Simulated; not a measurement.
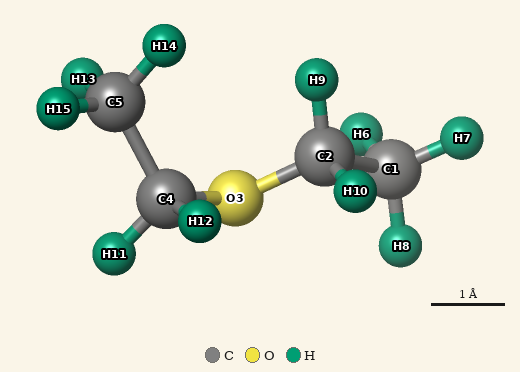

Figure 1. The structure (ball-and-stick view, seen at a tilt; atoms are numbered from 1 in the order of the input). Bond lengths as drawn: C–C 1.52 Å, C–H 1.08 to 1.09 Å and C–O 1.40 Å.

Frequency calculation, with input and output: C4H10O

- system: C4H10O, SMILES CCOCC
- method: HF/6-31G*, RHF

The geometry was optimised with HF/6-31G*. Figures and captions count atoms from 1; the log counts them from 0 in places.

The input:
```yaml
crystal:
  periodic: [false, false, false]
  atoms:
    - {symbol: C, position_ang: [-0.143651, 1.580614, -1.743052]}
    - {symbol: C, position_ang: [0.277499, 0.370369, -0.932092]}
    - {symbol: O, position_ang: [-0.754418, 0.058801, -0.041867]}
    - {symbol: C, position_ang: [-0.577782, -1.094835, 0.729907]}
    - {symbol: C, position_ang: [0.342347, -0.883918, 1.925796]}
    - {symbol: H, position_ang: [-0.327710, 2.426712, -1.090602]}
    - {symbol: H, position_ang: [0.632106, 1.853367, -2.452041]}
    - {symbol: H, position_ang: [-1.055085, 1.369456, -2.290751]}
    - {symbol: H, position_ang: [1.201156, 0.582637, -0.398172]}
    - {symbol: H, position_ang: [0.470045, -0.477648, -1.588780]}
    - {symbol: H, position_ang: [-1.565359, -1.372999, 1.076746]}
    - {symbol: H, position_ang: [-0.209664, -1.909436, 0.107538]}
    - {symbol: H, position_ang: [-0.020130, -0.064457, 2.536950]}
    - {symbol: H, position_ang: [1.359079, -0.657625, 1.623004]}
    - {symbol: H, position_ang: [0.371585, -1.781027, 2.537417]}
basis:
  gaussian:
    orbitals: "6-31G*"
hamiltonian:
  xc: hf
phonons:
  temperatures: {t_min: 298.15, t_max: 298.15, t_step: 1}
```

Command:
```bash
dft run job.yaml --threads 1 --pin off --max-ram 3480MiB --events-out events.jsonl --progress --plain --runs-dir runs
```

Log:
```
Functional definition: HF
  name "HF"
  exchange = exact_x
  correlation = 0
1141 factors; integrals over basis functions are off by at most 3.8e-4 eV
mean field evaluation 1: about -6314.1070 eV, gradient 3.3e1 eV
mean field evaluation 2: about -6314.1989 eV, gradient 3.3e1 eV
mean field evaluation 4: about -6316.8694 eV, gradient 4.4e0 eV
mean field evaluation 8: about -6316.9119 eV, gradient 6.8e-5 eV
mean field -6316.91189850 eV, -232.1422305132 hartree, gradient 1.1e-5 eV, S^2 0.000000; 0 other end points of the search recorded, 0 dependent functions left out
the calculation of the forces begins
reference -6316.91189850 eV, -232.1422305132 hartree; 21, 21 occupied and 74, 74 virtual orbitals, 1141 factors
these checks for a lower state are left out or cut short: stability, starts, cluster_reference, orbital_swaps, neighbouring_geometries, increment
1141 factors; integrals over basis functions are off by at most 3.8e-4 eV
mean field evaluation 16: about -6316.9117 eV, gradient 2.3e-6 eV
mean field -6316.91169927 eV, -232.1422231916 hartree, gradient 2.3e-6 eV, S^2 0.000000; 0 other end points of the search recorded, 0 dependent functions left out
[... from here on the field's lines of each further geometry are left out, up to the last ...]
the calculation of the forces begins
reference -6316.91185141 eV, -232.1422287828 hartree; 21, 21 occupied and 74, 74 virtual orbitals, 1141 factors
these checks for a lower state are left out or cut short: stability, starts, cluster_reference, orbital_swaps, neighbouring_geometries, increment
1141 factors; integrals over basis functions are off by at most 3.8e-4 eV
mean field -6316.91185050 eV, -232.1422287491 hartree, gradient 1.9e-6 eV, S^2 0.000000; 0 other end points of the search recorded, 0 dependent functions left out
the calculation of the forces begins
reference -6316.91185050 eV, -232.1422287491 hartree; 21, 21 occupied and 74, 74 virtual orbitals, 1141 factors
Total energy: -6316.91189850 eV, -232.1422305132 hartree
Atom 0 at    -0.143651     1.580614    -1.743052 Å, force    -0.000150    -0.000148     0.000175 eV/Å
Atom 1 at     0.277499     0.370369    -0.932092 Å, force     0.000169     0.000222    -0.000410 eV/Å
Atom 2 at    -0.754418     0.058801    -0.041867 Å, force     0.000072     0.000004    -0.000180 eV/Å
Atom 3 at    -0.577782    -1.094835     0.729907 Å, force    -0.000189     0.000483     0.000339 eV/Å
Atom 4 at     0.342347    -0.883918     1.925796 Å, force     0.000141    -0.000398    -0.000162 eV/Å
Atom 5 at    -0.327710     2.426712    -1.090602 Å, force     0.000030    -0.000067    -0.000062 eV/Å
Atom 6 at     0.632106     1.853367    -2.452041 Å, force     0.000033     0.000010    -0.000007 eV/Å
Atom 7 at    -1.055085     1.369456    -2.290751 Å, force     0.000078    -0.000027     0.000044 eV/Å
Atom 8 at     1.201156     0.582637    -0.398172 Å, force    -0.000043    -0.000008     0.000031 eV/Å
Atom 9 at     0.470045    -0.477648    -1.588780 Å, force    -0.000087     0.000070     0.000144 eV/Å
Atom 10 at    -1.565359    -1.372999     1.076746 Å, force    -0.000118    -0.000165    -0.000095 eV/Å
Atom 11 at    -0.209664    -1.909436     0.107538 Å, force     0.000052     0.000137     0.000210 eV/Å
Atom 12 at    -0.020130    -0.064457     2.536950 Å, force    -0.000102    -0.000155    -0.000218 eV/Å
Atom 13 at     1.359079    -0.657625     1.623004 Å, force    -0.000005     0.000036     0.000018 eV/Å
Atom 14 at     0.371585    -1.781027     2.537417 Å, force     0.000121     0.000007     0.000170 eV/Å
Dipole moment:     0.229528    -0.154239    -0.012152 e Å
Vibrations: 49.92 123.84 233.22 273.21 332.71 405.30 535.49 863.22 888.36 924.67 1002.73 1123.78 1195.80 1226.58 1288.80 1302.53 1341.80 1427.94 1460.36 1532.73 1549.68 1572.67 1592.15 1628.90 1634.18 1641.53 1645.24 1663.73 1686.97 3166.88 3182.70 3201.57 3209.72 3212.49 3256.94 3270.96 3275.55 3285.67 3289.05 cm⁻¹, zero-point energy 3.998464 eV
```

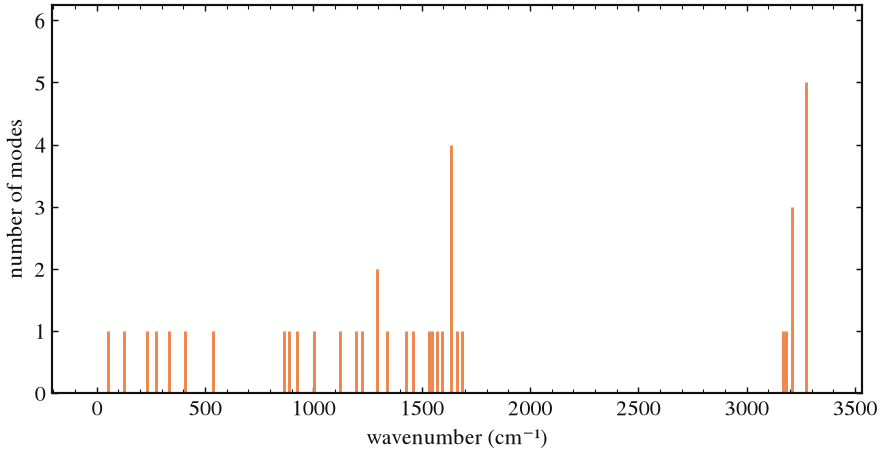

Figure 2. Harmonic vibrational wavenumbers from the force constants; neighbouring modes closer than 15 cm⁻¹ are counted in one stick. 39 modes from 50 to 3289 cm⁻¹, none imaginary.

Summary:

| quantity | value |
| --- | --- |
| outcome | converged |
| total energy | −232.142231 hartree |
| basis functions | 95 |
| largest force | 0.001 eV/Å |
| zero-point energy | 0.146941 hartree |
| dipole moment | 1.33 D |
| wavenumbers, lowest and highest | 50 and 3289 cm⁻¹ |
| hardware | 1 thread of Arm Neoverse V2, 24 GiB of memory available, shared host |
| wall time | 2.2 min |
| peak memory | 0.18 GiB |
